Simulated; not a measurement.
## Run report: BH, frequency calculation

- system: BH (borane(1)), SMILES [BH]
- method: CCSD(T)/cc-pVDZ, RHF

The geometry was optimised with CCSD(T)/cc-pVDZ.

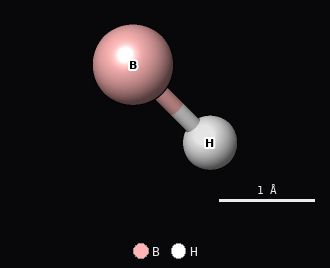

*The structure as given in the input (ball-and-stick view, seen at an oblique angle).*

Bond lengths as drawn: B–H 1.26 Å.

## Key numbers

```tsv
quantity	value
outcome	converged
total energy	−25.214841 hartree
SCF energy	−25.125189 hartree
MP2 energy	−25.185911 hartree
CCSD energy	−25.213471 hartree
correlation energy	−0.089651 hartree
(T) correction	−0.001370 hartree
basis functions	19
largest force	0.000 eV/Å
T1 diagnostic	0.013
SCF solution under orbital rotations	stable within restricted orbitals
zero-point energy	0.005341 hartree
wavenumbers, lowest and highest	2344 cm⁻¹
hardware	1 thread of Intel Xeon (Sapphire Rapids), 64 GiB of memory available, shared host
wall time	2 s
peak memory	0.099 GiB
```

## Input
```yaml
crystal:
  periodic: [false, false, false]
  atoms:
    - {symbol: B, position_ang: [-0.000000, -0.000000, -0.011691]}
    - {symbol: H, position_ang: [0.000000, 0.000000, 1.244091]}
basis:
  gaussian:
    orbitals: cc-pVDZ
correlation:
  method: ccsd_t
accuracy: high
scf:
  omitted_lower_state_checks: [cluster_reference]
phonons:
  temperatures: {t_min: 298.15, t_max: 298.15, t_step: 1}
```

Command:
```bash
dft run input.yaml --threads 1 --pin off --max-ram 3480MiB --events-out events.jsonl --progress --plain --runs-dir runs
```

## The program's output
```
Functional definition: HF
  name "HF"
  exchange = exact_x
  correlation = 0
these checks for a lower state are left out or cut short: cluster_reference
335 factors; integrals over basis functions are off by at most 1.5e-9 eV
mean field evaluation 1: about -683.3376 eV, gradient 7.4e0 eV
mean field evaluation 2: about -683.3375 eV, gradient 7.4e0 eV
mean field evaluation 4: about -683.6892 eV, gradient 4.6e-1 eV
mean field evaluation 8: about -683.6912 eV, gradient 2.8e-8 eV
mean field -683.69123346 eV, -25.1251894072 hartree, gradient 6.3e-9 eV, S^2 0.000000; 0 other end points of the search recorded, 0 dependent functions left out; unrestricted orbitals would lower it
1 core orbitals not correlated: weight in the atoms' cores, before any rotation towards them, 1.000 or more for the frozen orbitals, at most 0.000 for the correlated occupied ones
reference -683.69123346 eV, -25.1251894072 hartree; 2, 2 occupied and 16, 16 virtual orbitals, 335 factors
second order -1.65232983 eV of doubles, -0.00000000 eV of singles
cycle   1  -2.10374609 eV  change   -4.5e-1 eV  update   6.6e-2
cycle   2  -2.38097793 eV  change   -2.8e-1 eV  update   3.4e-2
cycle   3  -2.39893624 eV  change   -1.8e-2 eV  update   1.1e-2
cycle   4  -2.40379065 eV  change   -4.9e-3 eV  update   2.6e-3
cycle   5  -2.40132369 eV  change    2.5e-3 eV  update   9.6e-4
cycle   6  -2.40220407 eV  change   -8.8e-4 eV  update   3.2e-4
cycle   7  -2.40233700 eV  change   -1.3e-4 eV  update   6.5e-5
cycle   8  -2.40223590 eV  change    1.0e-4 eV  update   1.7e-5
cycle   9  -2.40226548 eV  change   -3.0e-5 eV  update   4.2e-6
cycle  10  -2.40226116 eV  change    4.3e-6 eV  update   8.0e-7
cycle  11  -2.40226161 eV  change   -4.5e-7 eV  update   1.5e-7
cycle  12  -2.40226152 eV  change    9.7e-8 eV  update   3.2e-8
cycle  13  -2.40226161 eV  change   -9.2e-8 eV  update   2.6e-8
cycle  14  -2.40226155 eV  change    6.4e-8 eV  update   4.7e-8
cycle  15  -2.40226152 eV  change    2.1e-8 eV  update   1.6e-8
cycle  16  -2.40226152 eV  change    3.4e-9 eV  update   3.8e-9
cycle  17  -2.40226152 eV  change    2.7e-9 eV  update   1.6e-9
cycle  18  -2.40226152 eV  change   8.8e-10 eV  update  7.1e-10
cycle  19  -2.40226152 eV  change   3.2e-10 eV  update  2.6e-10
cycle  20  -2.40226152 eV  change   1.7e-10 eV  update  1.1e-10
perturbative correction -0.03727498 eV, -0.0013698302 hartree
the calculation of the forces begins
these checks for a lower state are left out or cut short: starts, cluster_reference, orbital_swaps, neighbouring_geometries, increment
335 factors; integrals over basis functions are off by at most 1.5e-9 eV
mean field evaluation 16: about -683.6912 eV, gradient 2.9e-2 eV
mean field -683.69123247 eV, -25.1251893708 hartree, gradient 9.6e-9 eV, S^2 0.000000; 0 other end points of the search recorded, 0 dependent functions left out; unrestricted orbitals would lower it
[... from here on the field's lines of each further geometry are left out, up to the last ...]
1 core orbitals not correlated: weight in the atoms' cores, before any rotation towards them, 1.000 or more for the frozen orbitals, at most 0.000 for the correlated occupied ones
reference -683.69017909 eV, -25.1251506598 hartree; 2, 2 occupied and 16, 16 virtual orbitals, 335 factors
second order -1.65288509 eV of doubles, -0.00000000 eV of singles
cycle   1  -2.10450940 eV  change   -4.5e-1 eV  update   6.6e-2
cycle   2  -2.38194691 eV  change   -2.8e-1 eV  update   3.4e-2
cycle   3  -2.39989628 eV  change   -1.8e-2 eV  update   1.1e-2
cycle   4  -2.40474209 eV  change   -4.8e-3 eV  update   2.6e-3
cycle   5  -2.40228040 eV  change    2.5e-3 eV  update   9.6e-4
cycle   6  -2.40315228 eV  change   -8.7e-4 eV  update   3.2e-4
cycle   7  -2.40328818 eV  change   -1.4e-4 eV  update   6.5e-5
cycle   8  -2.40318635 eV  change    1.0e-4 eV  update   1.7e-5
cycle   9  -2.40321614 eV  change   -3.0e-5 eV  update   4.2e-6
cycle  10  -2.40321226 eV  change    3.9e-6 eV  update   7.6e-7
cycle  11  -2.40321233 eV  change   -7.5e-8 eV  update   1.1e-7
cycle  12  -2.40321236 eV  change   -2.9e-8 eV  update   3.5e-8
cycle  13  -2.40321241 eV  change   -4.5e-8 eV  update   2.4e-8
cycle  14  -2.40321209 eV  change    3.2e-7 eV  update   8.2e-8
cycle  15  -2.40321199 eV  change    9.5e-8 eV  update   3.8e-8
cycle  16  -2.40321198 eV  change    1.2e-8 eV  update   9.1e-9
cycle  17  -2.40321198 eV  change    5.2e-9 eV  update   5.8e-9
cycle  18  -2.40321198 eV  change   -2.9e-9 eV  update   2.5e-9
cycle  19  -2.40321198 eV  change  -4.0e-10 eV  update  4.8e-10
perturbative correction -0.03732101 eV, -0.0013715218 hartree
the calculation of the forces begins
these checks for a lower state are left out or cut short: starts, cluster_reference, orbital_swaps, neighbouring_geometries, increment
335 factors; integrals over basis functions are off by at most 1.5e-9 eV
mean field -683.69216852 eV, -25.1252237698 hartree, gradient 2.0e-8 eV, S^2 0.000000; 0 other end points of the search recorded, 0 dependent functions left out; unrestricted orbitals would lower it
1 core orbitals not correlated: weight in the atoms' cores, before any rotation towards them, 1.000 or more for the frozen orbitals, at most 0.000 for the correlated occupied ones
reference -683.69216852 eV, -25.1252237698 hartree; 2, 2 occupied and 16, 16 virtual orbitals, 335 factors
second order -1.65177494 eV of doubles, -0.00000000 eV of singles
cycle   1  -2.10298361 eV  change   -4.5e-1 eV  update   6.6e-2
cycle   2  -2.38001118 eV  change   -2.8e-1 eV  update   3.4e-2
cycle   3  -2.39798111 eV  change   -1.8e-2 eV  update   1.1e-2
cycle   4  -2.40284147 eV  change   -4.9e-3 eV  update   2.6e-3
cycle   5  -2.40036813 eV  change    2.5e-3 eV  update   9.6e-4
cycle   6  -2.40125904 eV  change   -8.9e-4 eV  update   3.2e-4
cycle   7  -2.40138886 eV  change   -1.3e-4 eV  update   6.4e-5
cycle   8  -2.40128813 eV  change    1.0e-4 eV  update   1.6e-5
cycle   9  -2.40131723 eV  change   -2.9e-5 eV  update   4.1e-6
cycle  10  -2.40131347 eV  change    3.8e-6 eV  update   7.5e-7
cycle  11  -2.40131350 eV  change   -3.2e-8 eV  update   1.2e-7
cycle  12  -2.40131360 eV  change   -1.0e-7 eV  update   3.7e-8
cycle  13  -2.40131354 eV  change    5.7e-8 eV  update   1.8e-8
cycle  14  -2.40131355 eV  change   -1.0e-8 eV  update   9.1e-8
cycle  15  -2.40131370 eV  change   -1.5e-7 eV  update   4.9e-8
cycle  16  -2.40131369 eV  change    7.5e-9 eV  update   1.2e-8
cycle  17  -2.40131369 eV  change    5.3e-9 eV  update   7.7e-9
cycle  18  -2.40131369 eV  change  -2.9e-10 eV  update   2.3e-9
cycle  19  -2.40131369 eV  change   -1.5e-9 eV  update  3.3e-10
cycle  20  -2.40131369 eV  change  -2.3e-10 eV  update  8.1e-11
perturbative correction -0.03722917 eV, -0.0013681468 hartree
the calculation of the forces begins
Total energy: -686.13076996 eV, -25.2148407199 hartree
Atom 0 at    -0.000000    -0.000000    -0.011691 Å, force     0.000000     0.000000    -0.000041 eV/Å
Atom 1 at     0.000000     0.000000     1.244091 Å, force    -0.000000    -0.000000     0.000041 eV/Å
Dipole moment:    -0.000000    -0.000000     0.247726 e Å
Vibrations: 2344.29 cm⁻¹, zero-point energy 0.145328 eV
Checks for a lower state left out: cluster_reference
```
